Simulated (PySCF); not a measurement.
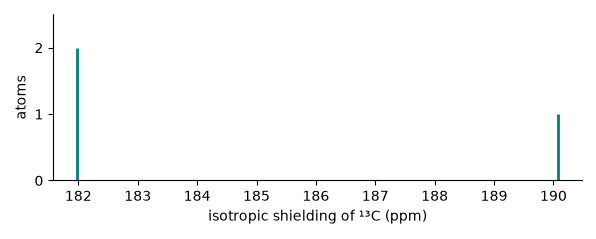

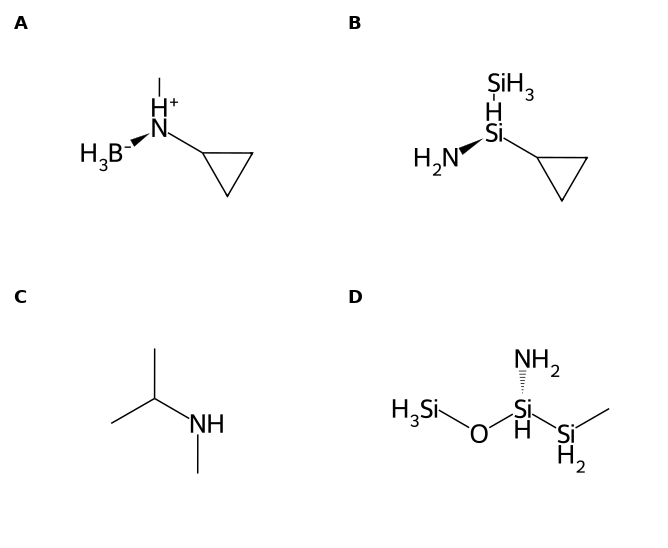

The sticks are computed shieldings of one of the molecules, for one fixed geometry (PBE0-D3(BJ)/def2-SVP) with near-equal lines merged to their mean. Low shielding means a high chemical shift. Method: GIAO ωB97X-D/pcSseg-1 NMR shielding, non-relativistic, gas phase (PySCF 2.14.0).

Which molecule gives this pattern?

B, `N[Si@@H]([SiH3])C1CC1`. Its 3 C atoms give lines at 182.0 (2 atoms), 190.1 ppm.

Time and hardware: 4 timed runs behind this (wB97X-D/pcSseg-1 NMR shielding; inputs of 16 to 18 atoms) took 15 to 29 s of wall time each, on one thread (processor not recorded).
